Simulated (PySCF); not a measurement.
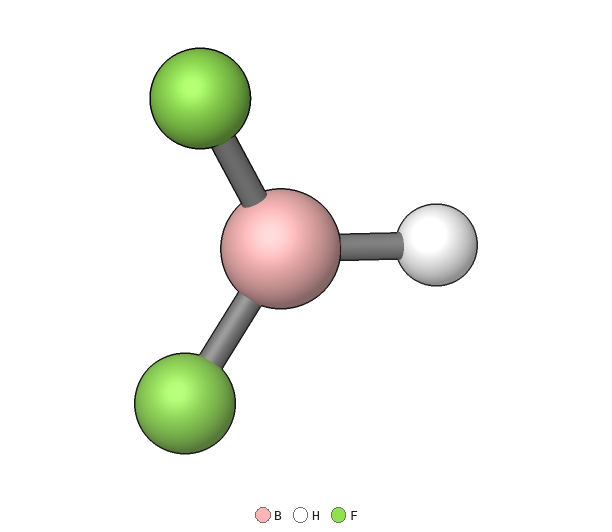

The geometry was computed by an optimisation with PBE0-D4/def2-TZVP. No frequency run is at hand to confirm it as a minimum. Level of theory: RHF-CCSD(T), frozen core/def2-TZVPP, density fitting (PySCF 2.14.0).

### What is the T1 diagnostic?

0.013.

Timing: the CCSD(T)/def2-TZVPP run behind this (4 atoms in its input) took 32 s of wall time on 4 threads of Intel Xeon at 2.5 GHz. The host was shared with other jobs, which can slow a run.
